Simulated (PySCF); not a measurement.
**C3H6N2Si (SMILES [SiH3]n1cccn1): density, localisation and related maps**

```yaml
atoms:
  - { symbol: Si, position_ang: [2.0491, 0.0216, -0.2331] }
  - { symbol: N, position_ang: [0.3015, -0.0014, -0.0712] }
  - { symbol: C, position_ang: [-0.5209, 0.1119, 0.9997] }
  - { symbol: C, position_ang: [-1.8101, 0.0238, 0.5493] }
  - { symbol: C, position_ang: [-1.6785, -0.1466, -0.8415] }
  - { symbol: N, position_ang: [-0.4159, -0.1596, -1.1962] }
  - { symbol: H, position_ang: [2.3888, 1.1452, -1.0996] }
  - { symbol: H, position_ang: [2.4474, -1.2630, -0.7991] }
  - { symbol: H, position_ang: [2.5310, 0.2048, 1.1368] }
  - { symbol: H, position_ang: [-0.1238, 0.2452, 1.9858] }
  - { symbol: H, position_ang: [-2.7151, 0.0745, 1.1187] }
  - { symbol: H, position_ang: [-2.4523, -0.2571, -1.5756] }
```

Geometry: GFN2-xTB.

Method: PBE0/pcSseg-1, SCF density, gas phase, non-relativistic in PySCF.

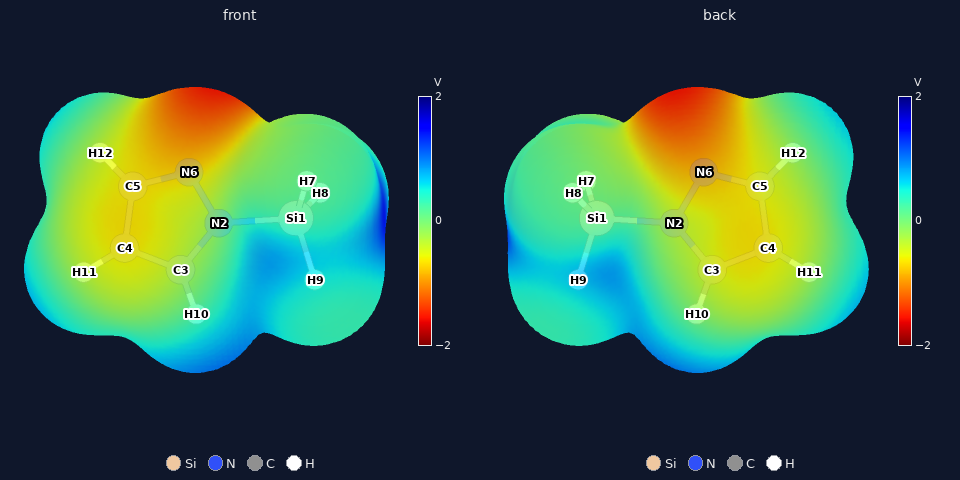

Figure 1. The molecular electrostatic potential painted on the density surface at 0.001 e/bohr³, seen from the front and from behind; red is negative and blue positive.

**Where is the surface potential most negative and most positive?**

The most negative region (about −1.5 V, or −35 kcal/mol for a unit charge) lies over N6, the most positive (about +1.4 V, or +32 kcal/mol for a unit charge) over Si1. N6 is a likely acceptor of a hydrogen bond.

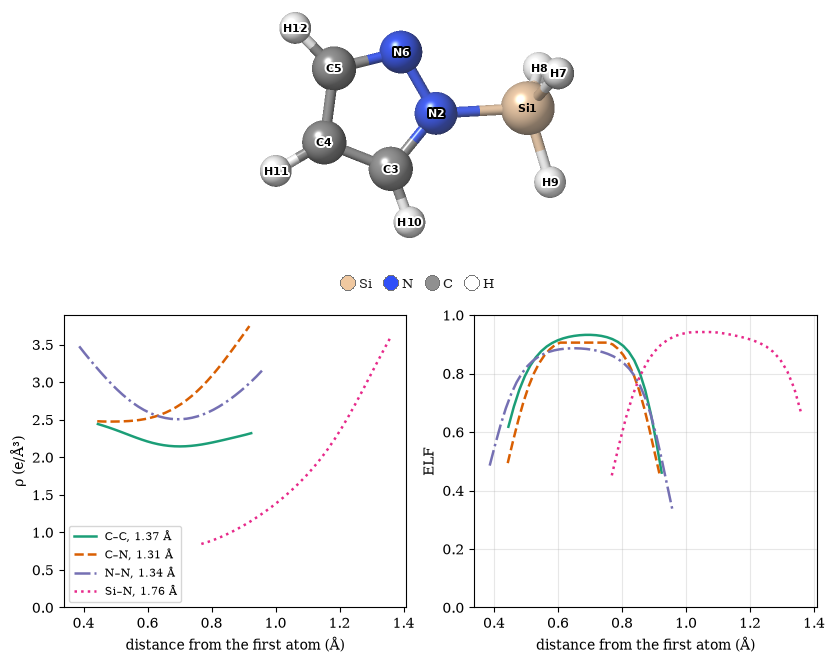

Figure 2. Electron density and electron localisation function along straight lines between neighbouring atoms. The curves leave out the atomic cores. The structure is drawn too.

**What can be read from the curves?**

C–C (1.37 Å): ρ is about 2.1 e/Å³ halfway; the ELF peaks at about 0.95 between the atoms (a covalent bond).
C–N (1.31 Å): ρ is about 2.6 e/Å³ halfway; the ELF peaks at about 0.90 between the atoms, as expected for localised, covalent bonding.
N–N (1.34 Å): the density is about 2.5 e/Å³ at the midpoint; the ELF peaks at about 0.90 between the atoms (a covalent bond).
Si–N (1.76 Å): the density is about 1 e/Å³ at the midpoint; the ELF peaks at about 0.95 between the atoms; a shared but strongly polarised pair.

The PBE0/pcSseg-1 NMR shielding run behind this (12 atoms in its input) took 32 s (wall time) on one thread of Arm Neoverse N1, with a peak memory of 0.67 GiB. The host was shared, so the time is rough.
